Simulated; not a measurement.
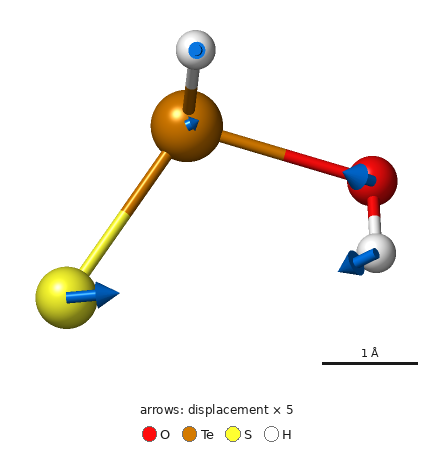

This is a relaxation of H₂TeSO. The starting structure is drawn; blue arrows show the displacements, magnified 5 times. The two geometries are superimposed by the best rigid fit.

Style: ball-and-stick. Shown at a tilt.

Theory: RKS PBE0-D4/def2-TZVP.

Input file:
```yaml
crystal:
  periodic: [false, false, false]
  atoms:
    - {symbol: O, position_ang: [-1.556564, -1.034232, -0.016409]}
    - {symbol: Te, position_ang: [-0.595169, 0.457283, -1.017498]}
    - {symbol: S, position_ang: [1.017853, 1.268817, 0.348196]}
    - {symbol: H, position_ang: [-0.904529, -1.395967, 0.624132]}
    - {symbol: H, position_ang: [0.304907, -0.650941, -2.004751]}
basis:
  gaussian: {orbitals: def2-TZVP}
hamiltonian: {xc: pbe0, dispersion: d4}
relax: {f_tol: 0.005, max_steps: 200}
```

Run as
```bash
dft run in.yaml --threads 2 --pin off --events-out ev --progress --plain --max-ram 4352MiB
```

> What happened in the run?

After 4 geometry steps the energy has fallen by 0.110 eV. The largest force component goes from 1.3 to 0.0026 eV/Å. S3 moves most after the best rigid fit: 0.11 Å. By element the largest moves are S 0.11 Å, H 0.10 Å, O 0.09 Å, Te 0.03 Å. Near-neighbour distances that change, for instance: O1–Te2 2.037 → 1.952 Å, Te2–S3 2.264 → 2.220 Å, Te2–H5 1.736 → 1.696 Å, O1–H4 0.983 → 0.967 Å. Among the angles between lasting bonds that change: O1–Te2–S3 107.6° → 104.7°. The run took 6 s on 2 threads of AMD EPYC 9R45 96-Core (shared host).
